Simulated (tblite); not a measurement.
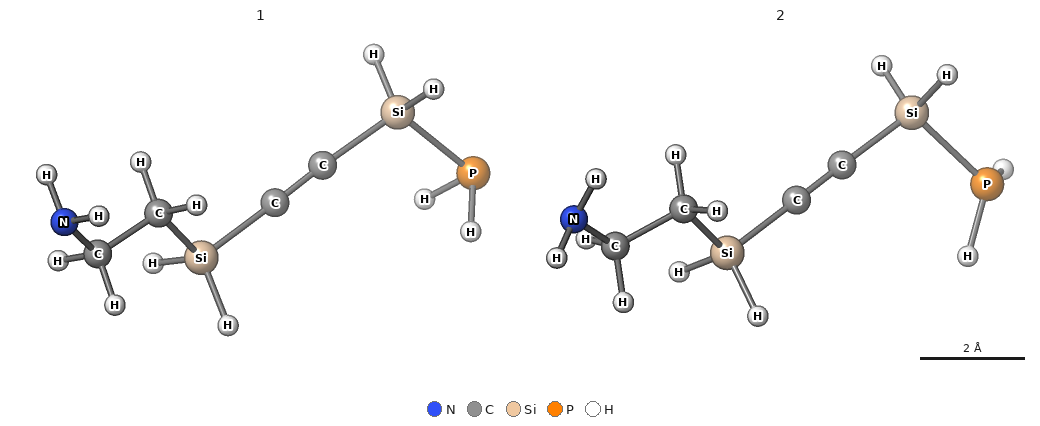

Two geometries of C4H12NPSi2, drawn at one scale. One is the start of a relaxation, the other its converged end. The picture is a ball-and-stick view, seen from a free direction.

Method: GFN2-xTB geometry optimisation, gas phase in tblite. 

### Which of the two is the end point?

Structure 1 is the relaxed one. The atom that moves furthest after the best rigid fit is an H atom (1.49 Å). By element the largest moves are H 1.49 Å, Si 0.35 Å, N 0.30 Å, P 0.28 Å, C 0.28 Å. Among the contacts that change: H–P 1.462 → 1.383 Å, H–P 1.440 → 1.383 Å, C–Si 1.852 → 1.903 Å, P–Si 2.197 → 2.247 Å. Among the angles between lasting bonds that change: H–P–H 112.4° → 92.3°, Si–P–H 113.4° → 95.1°, Si–P–H 112.1° → 95.4°. Among other motions, groups turn about C–N by about 60°. Over 197 geometry steps the energy falls by 108.6 kJ/mol. The run took 1.9 s on 1 thread of Arm Neoverse V1, with other jobs on the host.
